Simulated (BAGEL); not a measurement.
# One shape, several levels: C2H2F4 (norflurane)

Aim: a comparison of 6 runs (HF/STO-3G, HF/3-21G, B3LYP/6-31G*, B3LYP/cc-pVDZ, B3LYP/pcseg-1, PBE0/def2-SVP) of C2H2F4 (norflurane). 

Program for the calculation: BAGEL 1.2.2.

1 further run of the same task is left out (set aside as unsound or not needed).

## (1) Starting point

The species is C2H2F4 (8 atoms), meant as a singlet with charge 0. SMILES: `FCC(F)(F)F`. The shape is that of a PBE0-D4/def2-TZVP optimisation.

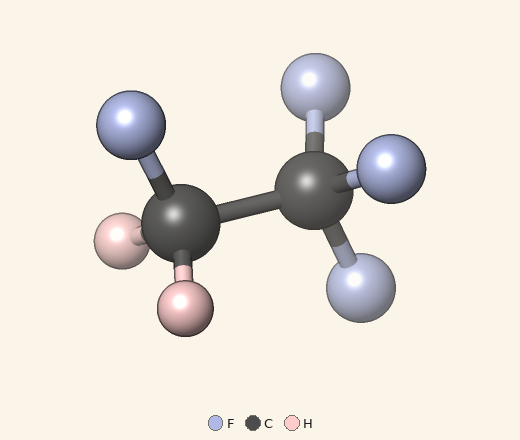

Viewed from a chosen angle; fluorine light blue, carbon dark grey, hydrogen pink.

## (2) The energy at HF/STO-3G (run 1)

The input, input.json:

```json
{ "bagel": [

{
  "title": "molecule",
  "basis": "sto-3g",
  "df_basis": "qzvpp-jkfit",
  "angstrom": true,
  "geometry": [
    { "atom": "F", "xyz": [      -0.224600,      -1.506500,       0.915200 ] },
    { "atom": "C", "xyz": [      -0.211200,      -0.737800,      -0.211700 ] },
    { "atom": "C", "xyz": [       0.211200,       0.674300,       0.135500 ] },
    { "atom": "F", "xyz": [       1.434400,       0.711300,       0.662400 ] },
    { "atom": "F", "xyz": [       0.217100,       1.411800,      -0.982100 ] },
    { "atom": "F", "xyz": [      -0.624600,       1.243600,       1.002900 ] },
    { "atom": "H", "xyz": [       0.502000,      -1.148600,      -0.930100 ] },
    { "atom": "H", "xyz": [      -1.212300,      -0.705100,      -0.647900 ] }
  ]
},

{ "title": "hf", "charge": 0, "df": false },

{ "title": "print", "file": "orbitals.molden", "orbitals": true }

]}
```

Launch:

```sh
$ BAGEL_NUM_THREADS=1 BAGEL input.json > input.out
```

What it wrote:

```text
* using 1 threads per process

  ===============================================================
  ===============================================================

  *** Geometry ***

  { "atom" : "F", "xyz" : [     -0.424432,     -2.846872,      1.729477 ] },
  { "atom" : "C", "xyz" : [     -0.399110,     -1.394240,     -0.400055 ] },
  { "atom" : "C", "xyz" : [      0.399110,      1.274242,      0.256058 ] },
[... 4 lines of this table left out ...]
  { "atom" : "H", "xyz" : [     -2.290915,     -1.332446,     -1.224354 ] },

  Number of auxiliary basis functions:      494

  Since a DF basis is specified, we compute 2- and 3-index integrals:
    o Being stored without compression. Storage requirement is 0.004 GB

  Number of basis functions:       32
  Number of electrons      :       50

    * METHOD: MOLECULE                             0.14

  *** RHF ***

  === Nuclear Repulsion ===
   273.0399609871

      * DIIS with orbital gradients will be used.

  === RHF iteration (sto-3g) ===
      0       -467.76232359          0.03249120           0.05
      1       -468.09815931          0.00703380           0.05
      2       -468.12049409          0.00216523           0.05
[... 8 lines of this table left out ...]
     11       -468.12237082          0.00000000           0.04
    * SCF iteration converged.

    * Permanent dipole moment:
           (    0.139884,     0.253044,     0.451678) a.u.

    * METHOD: HF                                   0.61

    * METHOD: PRINT                                0.00

  ===============================================================
```

Wall time 0.92 s (1 thread of Intel Xeon 6975P-C (Granite Rapids), shared host); peak memory 0.08 GiB.

## (3) The energy at HF/3-21G (run 2)

The input, calc.json:

```json
{ "bagel" : [

{
  "title" : "molecule",
  "basis" : "3-21g",
  "df_basis" : "qzvpp-jkfit",
  "geometry" : [
    { "atom" : "F", "xyz" : [ -0.42443249, -2.84687241,  1.72947735 ] },
    { "atom" : "C", "xyz" : [ -0.39911016, -1.39423993, -0.40005502 ] },
    { "atom" : "C", "xyz" : [  0.39911016,  1.27424233,  0.25605789 ] },
    { "atom" : "F", "xyz" : [  2.71062315,  1.34416219,  1.25175458 ] },
    { "atom" : "F", "xyz" : [  0.41025954,  2.66791534, -1.85590003 ] },
    { "atom" : "F", "xyz" : [ -1.18032294,  2.35006341,  1.89520633 ] },
    { "atom" : "H", "xyz" : [  0.94864251, -2.17053943, -1.75763427 ] },
    { "atom" : "H", "xyz" : [ -2.29091498, -1.33244589, -1.22435356 ] }
  ]
},
{
  "title" : "hf",
  "df" : false
},
{
  "title" : "print",
  "file" : "orbitals.molden",
  "orbitals" : true
}

]}
```

Launch:

```sh
$ BAGEL_NUM_THREADS=1 BAGEL calc.json > calc.out
```

What it wrote:

```text
* using 1 threads per process

  ===============================================================
  ===============================================================

  *** Geometry ***

  { "atom" : "F", "xyz" : [     -0.424432,     -2.846872,      1.729477 ] },
  { "atom" : "C", "xyz" : [     -0.399110,     -1.394240,     -0.400055 ] },
  { "atom" : "C", "xyz" : [      0.399110,      1.274242,      0.256058 ] },
[... 4 lines of this table left out ...]
  { "atom" : "H", "xyz" : [     -2.290915,     -1.332446,     -1.224354 ] },

  Number of auxiliary basis functions:      494

  Since a DF basis is specified, we compute 2- and 3-index integrals:
    o Being stored without compression. Storage requirement is 0.013 GB

  Number of basis functions:       58
  Number of electrons      :       50

    * METHOD: MOLECULE                             0.13

  *** RHF ***

  === Nuclear Repulsion ===
   273.0399611140

      * DIIS with orbital gradients will be used.

  === RHF iteration (3-21g) ===
      0       -460.27890557          0.04568025           0.06
      1       -471.34661977          0.05073144           0.06
      2       -471.97537334          0.01792062           0.06
[... 11 lines of this table left out ...]
     14       -472.08809128          0.00000001           0.05
    * SCF iteration converged.

    * Permanent dipole moment:
           (    0.245109,     0.411277,     0.842130) a.u.

    * METHOD: HF                                   0.92

    * METHOD: PRINT                                0.00

  ===============================================================
```

Wall time 1.2 s (1 thread of Intel Xeon 6975P-C (Granite Rapids), shared host); peak memory 0.08 GiB.

Runs 3 to 5 aren't shown in full; the table further down has their settings and results.

## (4) A single-point energy at PBE0/def2-SVP (density fitting with qzvpp-jkfit) (run 6)

The input, input.json:

```json
{ "bagel": [

{
  "title": "molecule",
  "basis": "svp",
  "df_basis": "qzvpp-jkfit",
  "geometry": [
    { "atom": "F", "xyz": [ -0.42443249, -2.84687241,  1.72947735 ] },
    { "atom": "C", "xyz": [ -0.39911016, -1.39423993, -0.40005502 ] },
    { "atom": "C", "xyz": [  0.39911016,  1.27424233,  0.25605789 ] },
    { "atom": "F", "xyz": [  2.71062315,  1.34416219,  1.25175458 ] },
    { "atom": "F", "xyz": [  0.41025954,  2.66791534, -1.85590003 ] },
    { "atom": "F", "xyz": [ -1.18032294,  2.35006341,  1.89520633 ] },
    { "atom": "H", "xyz": [  0.94864251, -2.17053943, -1.75763427 ] },
    { "atom": "H", "xyz": [ -2.29091498, -1.33244589, -1.22435356 ] }
  ]
},
{
  "title": "ks",
  "xc_func": "pbe0"
},
{
  "title": "print",
  "file": "orbitals.molden",
  "orbitals": true
}

]}
```

Launch:

```sh
$ BAGEL_NUM_THREADS=1 BAGEL input.json > input.out
```

What it wrote:

```text
* using 1 threads per process

  ===============================================================
  ===============================================================

  *** Geometry ***

  { "atom" : "F", "xyz" : [     -0.424432,     -2.846872,      1.729477 ] },
  { "atom" : "C", "xyz" : [     -0.399110,     -1.394240,     -0.400055 ] },
  { "atom" : "C", "xyz" : [      0.399110,      1.274242,      0.256058 ] },
[... 4 lines of this table left out ...]
  { "atom" : "H", "xyz" : [     -2.290915,     -1.332446,     -1.224354 ] },

  Number of auxiliary basis functions:      494

  Since a DF basis is specified, we compute 2- and 3-index integrals:
    o Being stored without compression. Storage requirement is 0.035 GB

  Number of basis functions:       94
  Number of electrons      :       50

    * METHOD: MOLECULE                             0.18

  *** Kohn-Sham DFT ***

    * Removing 16018 points whose weight is below 1.00e-10
    * Grid points: 103230

  === Nuclear Repulsion ===
   273.0399611140

       - DIIS with orbital gradients will be used.

  === KS iteration (pbe0 / svp) ===
      0       -433.69408502          0.13635074           0.39
      1       -327.70822718          0.20647487           0.37
      2       -346.78718255          0.18993945           0.37
[... 16 lines of this table left out ...]
     19       -475.95891850          0.00000001           0.37
    * SCF iteration converged.

    * Permanent dipole moment:
           (    0.192812,     0.323620,     0.662133) a.u.

    * METHOD: KS                                   8.09

    * METHOD: PRINT                                0.01

  ===============================================================
```

It took 8.7 s on 1 thread of Intel Xeon 6975P-C (Granite Rapids), shared host; peak memory 0.47 GiB.

## (5) The series

| run | level | integral approximation | task | energy (Eh) | dipole moment (D) | HOMO energy (eV) | LUMO energy (eV) | wall time |
| --- | --- | --- | --- | --- | --- | --- | --- | --- |
| 1 | HF/STO-3G | none | energy | -468.122371 | 1.36 | -10.70 | 13.67 | 0.92 s |
| 2 | HF/3-21G | none | energy | -472.088091 | 2.46 | -14.76 | 6.76 | 1.2 s |
| 3 | B3LYP/6-31G* (density fitting with qzvpp-jkfit, spherical functions) | qzvpp-jkfit | energy | -476.765217 | 1.75 | -9.66 | 2.11 | 8.7 s |
| 4 | B3LYP/cc-pVDZ (density fitting with cc-pvtz-jkfit) | cc-pvtz-jkfit | gradient | -476.801354 | 1.82 | – | – | 13 s |
| 5 | B3LYP/pcseg-1 (density fitting with qzvpp-jkfit) | qzvpp-jkfit | gradient | -476.694577 | 2.02 | – | – | 13 s |
| 6 | PBE0/def2-SVP (density fitting with qzvpp-jkfit) | qzvpp-jkfit | energy | -475.958918 | 1.94 | -10.29 | 1.86 | 8.7 s |

## (6) What came out

| quantity | value |
| --- | --- |
| run 6: total energy | -475.95892 Eh |
| run 6: dipole moment | 1.94 D |
| run 6: HOMO energy | -10.29 eV |
| run 6: LUMO energy | 1.86 eV |
| run 6: HOMO–LUMO gap | 12.15 eV |

The dipole moment (its size) runs from 1.36 D (HF/STO-3G) to 2.46 D (HF/3-21G). Over runs 1, 2, 3, 6 the HOMO–LUMO gap runs from 11.77 eV (B3LYP/6-31G*) to 24.37 eV (HF/STO-3G). The two ends differ in method and basis. Totals of different functionals can't be ranked against each other. In run 1 the basis is minimal, so the values are rough. All runs together took 46 s, the longest 13 s.
